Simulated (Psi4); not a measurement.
# C4H8Cl2 (SMILES CCC(Cl)CCl) at TPSSh/6-31G(d) (spherical functions)

Aim: the vertical singlet–triplet gap of C4H8Cl2 at TPSSh/6-31G* (spherical functions), from 2 runs. The job is set up through a QCSchema input.

The results are computed with Psi4 1.11.

3 further runs of the same task are left out: 3 that didn't finish. Runs told in other sessions of the task aren't counted.

## 1. The structure to begin with

C4H8Cl2 has 14 atoms, charge 0, and is taken as a singlet. As SMILES, `CCC(Cl)CCl`. The coordinates come from a PBE0-D4/def2-TZVP relaxation. This is one conformer, not always the lowest.

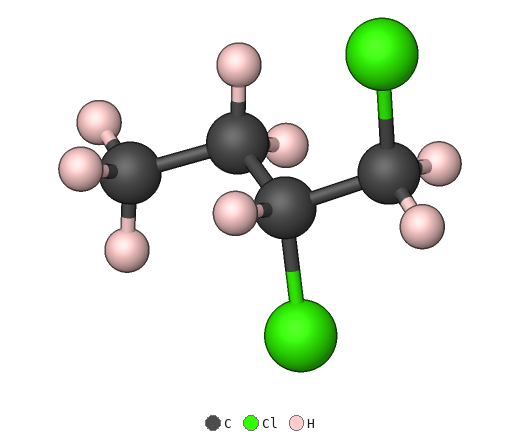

The structure, seen from a chosen angle (carbon dark grey, chlorine green, hydrogen pink).

## 2. The energy at TPSSh/6-31G(d) (spherical functions)

File input.json:

```json
{
 "schema_name": "qcschema_input",
 "schema_version": 1,
 "molecule": {
  "schema_name": "qcschema_molecule",
  "schema_version": 2,
  "symbols": ["C", "C", "C", "Cl", "C", "Cl", "H", "H", "H", "H", "H", "H", "H", "H"],
  "geometry": [-3.64584861, 0.20305107, 0.64689105, -0.98791102, 1.0805643, 0.03078364, 0.91727306, -1.04307213, -0.15673388, 0.19003086, -3.06417201, -2.79471597, 3.6121359, -0.17153044, -0.55799833, 4.76031459, 1.46482121, 2.15647986, -4.92409716, 1.81323001, 0.81224208, -3.69135322, -0.82172851, 2.44041121, -4.38133002, -1.04766416, -0.81879943, -0.96468629, 2.14230692, -1.7450298, -0.30965052, 2.36312142, 1.50507237, 0.82293793, -2.26030142, 1.50620621, 4.86150943, -1.77424496, -0.86473867, 3.74071286, 1.11561871, -2.16010814],
  "molecular_charge": 0,
  "molecular_multiplicity": 1,
  "fix_symmetry": "c1"
 },
 "driver": "energy",
 "model": {
  "method": "tpssh",
  "basis": "6-31G*"
 },
 "keywords": {
  "reference": "rks",
  "puream": true,
  "e_convergence": 1e-09,
  "d_convergence": 1e-08,
  "scf_type": "pk",
  "dft_radial_points": 99,
  "dft_spherical_points": 590,
  "scf_properties": ["MULLIKEN_CHARGES", "DIPOLE", "LOWDIN_CHARGES"]
 }
}
```

On the command line:

```sh
psi4 --qcschema input.json -n 1 --memory 2200MB
```

stdout:

```text
[...]
  Running in c1 symmetry.
[...]
  Nuclear repulsion =  361.142681093633030
[...]
  Multiplicity = 1
[...]
  Nalpha       = 33
  Nbeta        = 33
[...]
    Number of basis functions: 108
[...]
   @RKS iter   1: -1077.34770417386221   -1.27019e-01   6.96679e-03 DIIS/ADIIS
[...]
   @RKS iter  12: -1077.65762308661192    2.95586e-12   2.18377e-09 DIIS
[...]
    Orbital Energies [Eh]
    ---------------------
    Doubly Occupied:
       1A   -101.367257     2A   -101.364846     3A    -10.196371
       4A    -10.190661     5A    -10.133162     6A    -10.114999
       7A     -9.373266     8A     -9.370523     9A     -7.122794
      10A     -7.119842    11A     -7.112194    12A     -7.111879
      13A     -7.109561    14A     -7.109344    15A     -0.874912
      16A     -0.826638    17A     -0.758583    18A     -0.698911
      19A     -0.630467    20A     -0.575666    21A     -0.477927
      22A     -0.458877    23A     -0.449223    24A     -0.424864
      25A     -0.399776    26A     -0.377745    27A     -0.353869
      28A     -0.348783    29A     -0.336600    30A     -0.301880
      31A     -0.288631    32A     -0.287811    33A     -0.283176
[...]
  @RKS Final Energy: -1077.65762308661192
   => Energetics <=
    Nuclear Repulsion Energy =            361.1426810936330298
    One-Electron Energy =               -2199.5762793066819540
    Two-Electron Energy =                 834.2456965962834374
    DFT Exchange-Correlation Energy =     -73.4697214698464620
    Empirical Dispersion Energy =           0.0000000000000000
    VV10 Nonlocal Energy =                  0.0000000000000000
    Total Energy =                      -1077.6576230866119204
[...]
 Multipole Moments:
 ------------------------------------------------------------------------------------
     Multipole            Electronic (a.u.)      Nuclear  (a.u.)        Total (a.u.)
 ------------------------------------------------------------------------------------
 L = 1.  Multiply by 2.5417464519 to convert [e a0] to [Debye]
 Dipole X            :          8.5443858           -8.7774036           -0.2330178
 Dipole Y            :         -2.6445980            2.8090477            0.1644497
 Dipole Z            :         -1.1512988            1.1699109            0.0186121
 Magnitude           :                                                    0.2858101
[...]
  Mulliken Charges: (a.u.)
   Center  Symbol    Alpha    Beta     Spin     Total
       1     C     3.24505  3.24505  0.00000 -0.49011
       2     C     3.14403  3.14403  0.00000 -0.28805
       3     C     3.12383  3.12383  0.00000 -0.24767
       4    CL     8.53460  8.53460  0.00000 -0.06921
       5     C     3.20081  3.20081  0.00000 -0.40163
       6    CL     8.53363  8.53363  0.00000 -0.06726
       7     H     0.41551  0.41551  0.00000  0.16898
       8     H     0.41870  0.41870  0.00000  0.16260
       9     H     0.40809  0.40809  0.00000  0.18382
      10     H     0.41331  0.41331  0.00000  0.17339
      11     H     0.40385  0.40385  0.00000  0.19231
[...]
```

The result, in JSON:

```text
{
 "driver": "energy",
 "model": {
  "method": "tpssh",
  "basis": "6-31G*"
 },
 "success": true,
 "return_result": -1077.657623086612,
 "properties": {
  "calcinfo_nbasis": 108,
  "calcinfo_nmo": 108,
  "calcinfo_nalpha": 33,
  "calcinfo_nbeta": 33,
  "calcinfo_natom": 14,
  "nuclear_repulsion_energy": 361.14268109363303,
  "return_energy": -1077.657623086612,
  "scf_one_electron_energy": -2199.576279306682,
  "scf_two_electron_energy": 834.2456965962834,
  "scf_xc_energy": -73.46972146984646,
  "scf_dipole_moment": [-0.23301780579989995, 0.16444968836409668, 0.018612119121678594],
  "scf_total_energy": -1077.657623086612,
  "scf_iterations": 12
 }
}
```

Wall time 92 s (1 thread of AMD EPYC 7B13 (Zen 3), shared host); peak memory 1 GiB.

## 3. The triplet: energy and gradient at UTPSSh/6-31G(d) (spherical functions)

Edit input.json of step 2 so:

```diff
@@ -9,6 +9,6 @@
   "molecular_charge": 0,
-  "molecular_multiplicity": 1,
+  "molecular_multiplicity": 3,
   "fix_symmetry": "c1"
  },
- "driver": "energy",
+ "driver": "gradient",
  "model": {
@@ -18,3 +18,3 @@
  "keywords": {
-  "reference": "rks",
+  "reference": "uks",
   "puream": true,
@@ -25,3 +25,4 @@
   "dft_spherical_points": 590,
-  "scf_properties": ["MULLIKEN_CHARGES", "DIPOLE", "LOWDIN_CHARGES"]
+  "maxiter": 100,
+  "scf_properties": ["LOWDIN_CHARGES", "DIPOLE", "QUADRUPOLE"]
  }
```

On the command line:

```sh
psi4 --qcschema input.json -n 1 --memory 2200MB
```

stdout, cut to the lines that bear on the results:

```text
[...]
  Running in c1 symmetry.
[...]
  Nuclear repulsion =  361.142681093633030
[...]
  Multiplicity = 3
[...]
  Nalpha       = 34
  Nbeta        = 32
[...]
    Number of basis functions: 108
[...]
   @UKS iter   1: -1076.98198451535700    2.38701e-01   8.00653e-03 DIIS/ADIIS
[...]
   @UKS iter  31: -1077.41624267556813   -1.00044e-11   6.53880e-09 DIIS
[...]
   @S^2 Observed:                2.003440105E+00
[...]
  @UKS Final Energy: -1077.41624267556813
   => Energetics <=
    Nuclear Repulsion Energy =            361.1426810936330298
    One-Electron Energy =               -2199.2819943708691426
    Two-Electron Energy =                 834.1973093620529198
    DFT Exchange-Correlation Energy =     -73.4742387603848215
    Empirical Dispersion Energy =           0.0000000000000000
    VV10 Nonlocal Energy =                  0.0000000000000000
    Total Energy =                      -1077.4162426755681281
  UHF NO Occupations:
  HONO-2 :   32  A 1.9995381
  HONO-1 :   33  A 1.0000000
[...]
 Multipole Moments:
[...]
  -Total Gradient:
     Atom            X                  Y                   Z
    ------   -----------------  -----------------  -----------------
       1        0.005285380524     0.004410598927    -0.001320678054
       2       -0.008102929772    -0.010157019560     0.003822332350
       3       -0.027128816992    -0.053327009985    -0.079921118741
       4        0.034658664513     0.077094770320     0.094937612394
       5        0.027587219393     0.027359058639     0.049186315257
       6       -0.035289244313    -0.040286143990    -0.062012250388
       7        0.001010788160    -0.002661422607    -0.000362231889
       8        0.000337094974     0.001304854793    -0.001895396634
       9        0.001783352488     0.001477764799     0.001674390357
      10        0.001613923322    -0.002608687671     0.002315027096
      11       -0.000198651488    -0.004571896432    -0.002947177613
      12       -0.002245532912     0.003151658779     0.000687717315
[...]
```

It took 6.6 min on 1 thread of AMD EPYC 7B13 (Zen 3), shared host; peak memory 1 GiB.

## 4. Outcome

Level: TPSSh/6-31G* (spherical functions).

| quantity | value |
| --- | --- |
| singlet: total energy | -1077.65762 Eh |
| singlet: dipole moment | 0.73 D |
| singlet: HOMO energy | -7.71 eV |
| singlet: LUMO energy | -0.07 eV |
| singlet: HOMO–LUMO gap | 7.63 eV |
| triplet: total energy | -1077.41624 Eh |
| triplet: dipole moment | 0.72 D |
| triplet: HOMO energy (highest over α and β) | -1.25 eV |
| triplet: ⟨S²⟩ | 2.003 |
| triplet: largest force on an atom | 6.536 eV/Å |
| vertical energy of the triplet above the singlet | 6.568 eV |

What this shows: At this shape the triplet lies 6.57 eV (634 kJ/mol) above the singlet. Mulliken charges (singlet) run from -0.49 on C1 to +0.23 on H13.
